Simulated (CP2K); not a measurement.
# CH3BrClGe (SMILES [CH3][Ge]([Cl])[Br]) at AM1

Aim: the energy change on altering one bond length of CH3BrClGe at AM1, from 2 runs. 

The results are computed with CP2K 2026.2.

1 further run of the same task is left out (set aside as unsound or not needed).

### Step 1. The system as given

CH3BrClGe: 7 atoms, total charge 0, spin state doublet. SMILES: `[CH3][Ge]([Cl])[Br]`. Geometry: a rough force-field guess.

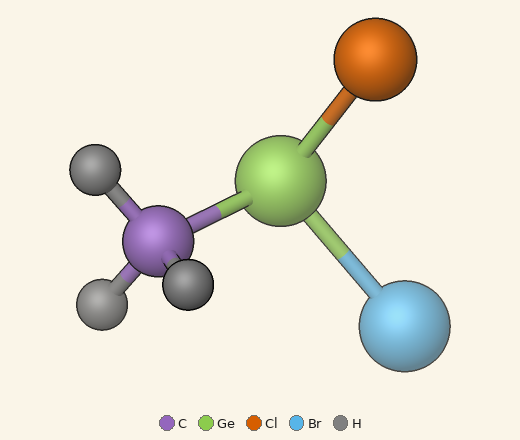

The structure, seen from a chosen angle (carbon purple, germanium green, chlorine orange, bromine blue, hydrogen grey).

### Step 2. The energy at AM1

molecule.xyz reads:

```xyz
7

C     -0.465500     0.682700     0.301100
Ge     0.425100    -0.510800    -0.880000
Cl     2.503800    -0.495300    -0.398400
Br    -0.352100    -2.641800    -0.587500
H     -0.104700     1.743000     0.133600
H     -1.594600     0.737700     0.036900
H     -0.350700     0.416400     1.348600
```

qs.inp reads:

```
&GLOBAL
    PROJECT_NAME qs
    RUN_TYPE ENERGY
    PRINT_LEVEL MEDIUM
&END GLOBAL

&FORCE_EVAL
    METHOD Quickstep
    &DFT
        MULTIPLICITY 2
        UNRESTRICTED_KOHN_SHAM T
        # Quickstep
        &QS
            METHOD AM1
            EPS_DEFAULT 1.0E-10
            &SE
                &COULOMB
                    CUTOFF [angstrom] 50
                    RC_RANGE [angstrom] 0
                &END COULOMB
                &EXCHANGE
                    CUTOFF [angstrom] 50
                    RC_RANGE [angstrom] 0
                &END EXCHANGE
            &END SE
        &END QS
        # isolated system
        &POISSON
            PERIODIC NONE
            POISSON_SOLVER ANALYTIC
        &END POISSON
        &SCF
            SCF_GUESS ATOMIC
            EPS_SCF 1.0E-06
            MAX_SCF 150
            ADDED_MOS 8
            &DIAGONALIZATION
                ALGORITHM STANDARD
            &END DIAGONALIZATION
            &MIXING
                METHOD DIRECT_P_MIXING
                ALPHA 0.4
            &END MIXING
        &END SCF
        # extra output
        &PRINT
            &MOMENTS
                PERIODIC F
                REFERENCE COM
                MAX_MOMENT 1
            &END MOMENTS
            &MO ON
                ENERGIES T
                OCCUPATION_NUMBERS T
                NDIGITS 6
                &EACH
                    QS_SCF 0
                &END EACH
                ADD_LAST NUMERIC
            &END MO
            &HIRSHFELD OFF
            &END HIRSHFELD
        &END PRINT
    &END DFT
    # structure
    &SUBSYS
        # vacuum box
        &CELL
            ABC 20.1 20.4 18.2
            PERIODIC NONE
        &END CELL
        &TOPOLOGY
            COORD_FILE_NAME molecule.xyz
            COORD_FILE_FORMAT XYZ
            &CENTER_COORDINATES
            &END CENTER_COORDINATES
        &END TOPOLOGY
    &END SUBSYS
&END FORCE_EVAL
```

Launch:

```console
$ OMP_NUM_THREADS=1 cp2k.psmp -i qs.inp -o qs.out
```

The program printed, cut to the lines that bear on the results:

```text
CP2K| version string:                                       CP2K version 2026.2
[...]
 GLOBAL| Method name                                                        CP2K
[...]
 GLOBAL| Run type                                                         ENERGY
[...]
 *** WARNING in qs_environment.F:2191 :: More ADDED_MOs requested for beta ***
 *** spin than available.                                                  ***
 *** WARNING in qs_environment.F:2210 :: More added MOs requested than     ***
 *** available. The full set of unoccupied MOs will be used. Use           ***
 *** 'ADDED_MOS -1' to always use all available MOs and to get rid of this ***
[...]
                             - Atoms:                                          7
[...]
                             - Spherical basis functions:                     19
[...]
 Number of electrons:                                                         13
[...]
     1 P_Mix/Diag. 0.40E+00    0.0     0.42248285       -32.4663395367 -3.25E+01
[...]
    25 DIIS/Diag.  0.10E-06    0.0     0.00000024       -36.0402768470 -1.24E-12
  *** SCF run converged in    25 steps ***
  Core-core repulsion energy [eV]:                           1202.28100029869415
  Core Hamiltonian energy [eV]:                             -1602.96055119044399
  Two-electron integral energy [eV]:                        -1160.05251337568575
  Electronic energy [eV]:                                   -2182.98680787828653
  Total energy [eV]:                                         -980.70580757959260
  Atomic reference energy [eV]:                               978.71252468627188
  Heat of formation [kcal/mol]:                               -45.96619914582062
[...]
 SE_DIPOLE| Moment [Debye]          1.50573398      -2.24670561       0.50469477
 SE_DIPOLE| Derivative [a.u.]       0.00000000       0.00000000       0.00000000
 ENERGY| Total FORCE_EVAL ( QS ) energy [hartree]            -36.040276846974905
[...]
```

Run time: 0.51 s. Hardware: 1 thread of Arm Neoverse N1, shared host; peak memory 0.14 GiB.

### Step 3. The distorted shape at the same level

molecule.xyz reads:

```xyz
7

C     -0.501578     0.576677     0.317849
Ge     0.389022    -0.616823    -0.863251
Cl     2.467722    -0.601323    -0.381651
Br    -0.388178    -2.747823    -0.570751
H     -0.104700     1.743000     0.133600
H     -1.630678     0.631677     0.053649
H     -0.386778     0.310377     1.365349
```

molecule.inp reads:

```
&GLOBAL
  PROJECT molecule
  RUN_TYPE ENERGY
  PRINT_LEVEL MEDIUM
&END GLOBAL

&FORCE_EVAL
  METHOD Quickstep
  &DFT
    MULTIPLICITY 2
    UKS T
    ! Quickstep
    &QS
      METHOD AM1
      EPS_DEFAULT 1.0E-10
      &SE
        &COULOMB
          CUTOFF [angstrom] 50
          RC_RANGE [angstrom] 0
        &END COULOMB
        &EXCHANGE
          CUTOFF [angstrom] 50
          RC_RANGE [angstrom] 0
        &END EXCHANGE
      &END SE
    &END QS
    ! no periodic images
    &POISSON
      PERIODIC NONE
      POISSON_SOLVER ANALYTIC
    &END POISSON
    &SCF
      SCF_GUESS ATOMIC
      EPS_SCF 1.0E-06
      MAX_SCF 150
      ADDED_MOS 8
      &DIAGONALIZATION
        ALGORITHM STANDARD
      &END DIAGONALIZATION
      &MIXING
        METHOD DIRECT_P_MIXING
        ALPHA 0.4
      &END MIXING
    &END SCF
    &PRINT
      &MOMENTS
        PERIODIC F
        REFERENCE COM
        MAX_MOMENT 1
      &END MOMENTS
      &MO ON
        ENERGIES T
        OCCUPATION_NUMBERS T
        NDIGITS 6
        &EACH
          QS_SCF 0
        &END EACH
        ADD_LAST NUMERIC
      &END MO
      &HIRSHFELD OFF
      &END HIRSHFELD
    &END PRINT
  &END DFT
  ! atoms, cell and kinds
  &SUBSYS
    &CELL
      ABC 20.1 20.5 18.2
      PERIODIC NONE
    &END CELL
    &TOPOLOGY
      COORD_FILE_NAME molecule.xyz
      COORD_FILE_FORMAT XYZ
      &CENTER_COORDINATES
      &END CENTER_COORDINATES
    &END TOPOLOGY
  &END SUBSYS
&END FORCE_EVAL
```

Launch:

```console
$ OMP_NUM_THREADS=1 cp2k.psmp -i molecule.inp -o molecule.out
```

The program printed, cut to the lines that bear on the results:

```text
CP2K| version string:                                       CP2K version 2026.2
[...]
 GLOBAL| Method name                                                        CP2K
[...]
 GLOBAL| Run type                                                         ENERGY
[...]
 *** WARNING in qs_environment.F:2191 :: More ADDED_MOs requested for beta ***
 *** spin than available.                                                  ***
 *** WARNING in qs_environment.F:2210 :: More added MOs requested than     ***
 *** available. The full set of unoccupied MOs will be used. Use           ***
 *** 'ADDED_MOS -1' to always use all available MOs and to get rid of this ***
[...]
                             - Atoms:                                          7
[...]
                             - Spherical basis functions:                     19
[...]
 Number of electrons:                                                         13
[...]
     1 P_Mix/Diag. 0.40E+00    0.0     0.42060517       -32.5049286648 -3.25E+01
[...]
    24 DIIS/Diag.  0.18E-06    0.0     0.00000091       -36.0315150401 -2.13E-13
  *** SCF run converged in    24 steps ***
  Core-core repulsion energy [eV]:                           1197.74939052448121
  Core Hamiltonian energy [eV]:                             -1602.13399318715028
  Two-electron integral energy [eV]:                        -1152.16556805409664
  Electronic energy [eV]:                                   -2178.21677721419837
  Total energy [eV]:                                         -980.46738668971716
  Atomic reference energy [eV]:                               978.71252468627188
  Heat of formation [kcal/mol]:                               -40.46808237511055
[...]
 SE_DIPOLE| Moment [Debye]          1.50137303      -2.29548918       0.50530073
 SE_DIPOLE| Derivative [a.u.]       0.00000000       0.00000000       0.00000000
 ENERGY| Total FORCE_EVAL ( QS ) energy [hartree]            -36.031515040110094
[...]
```

It took 0.48 s on 1 thread of Arm Neoverse N1, shared host; peak memory 0.14 GiB.

### Step 4. Outcome

At AM1:

| quantity | value |
| --- | --- |
| first shape: total energy | -36.04028 Eh |
| first shape: dipole moment | 2.75 D |
| first shape: HOMO energy (highest over α and β) | -10.05 eV |
| first shape: LUMO energy (lowest over α and β) | -2.60 eV |
| first shape: heat of formation | -46.0 kcal/mol |
| distorted shape: total energy | -36.03152 Eh |
| distorted shape: dipole moment | 2.79 D |
| distorted shape: HOMO energy (highest over α and β) | -10.04 eV |
| distorted shape: LUMO energy (lowest over α and β) | -2.59 eV |
| distorted shape: heat of formation | -40.5 kcal/mol |
| energy change with the C1–H5 bond stretched from 1.132 to 1.246 Å | 0.238 eV |

What this shows: With the C1–H5 bond stretched from 1.132 to 1.246 Å the energy rises by 0.24 eV (5.5 kcal/mol). The first shape isn't relaxed at this level, so the change isn't measured from a minimum.
